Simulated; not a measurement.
# O on Cu(111): the work function

The potential energy of an electron, averaged over planes parallel to the surface, for a clean slab of Cu(111) and one with O on its upper face (PBE). Zero is each slab's Fermi level.

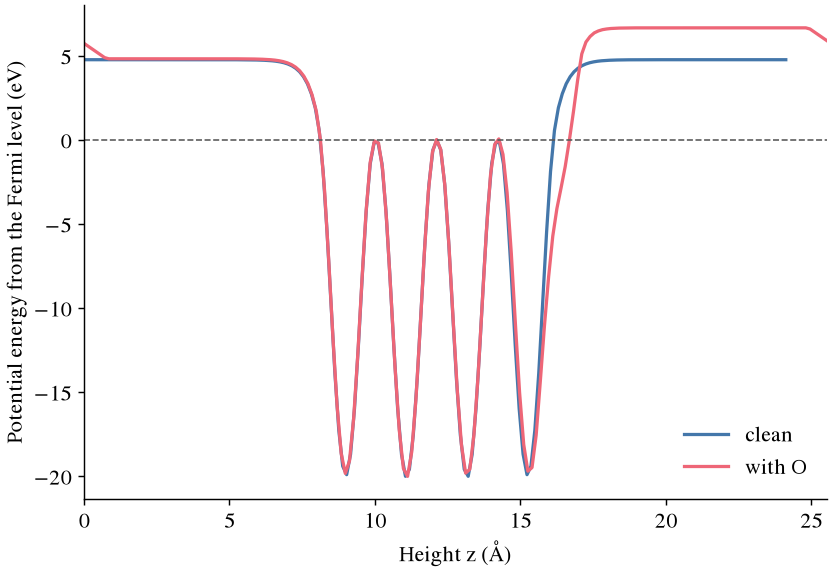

There is one O atom to 11.3 Å² of surface. O raises the work function of the covered face from 4.79 to 6.68 eV; the bare lower face of the same slab stays at 4.84 eV. A rise means that the layer carries a dipole with its negative end outwards, of 0.12 e Å for each adsorbate. The slopes at the cell's edges are the counter-step of the dipole correction.

Unless a measurement is named, the values are calculated.

What the underlying runs cost (PBE, cutoff 420 eV), all on 4 threads of Arm Neoverse V1, shared host:

| run | formula | atoms | k-mesh | wall time |
| --- | --- | --- | --- | --- |
| relaxation of atoms | Cu | 4 | 12×12×1 | 5.6 s |
| relaxation of atoms and DOS | Cu8O | 18 | 6×6×1 | 6.8 min |
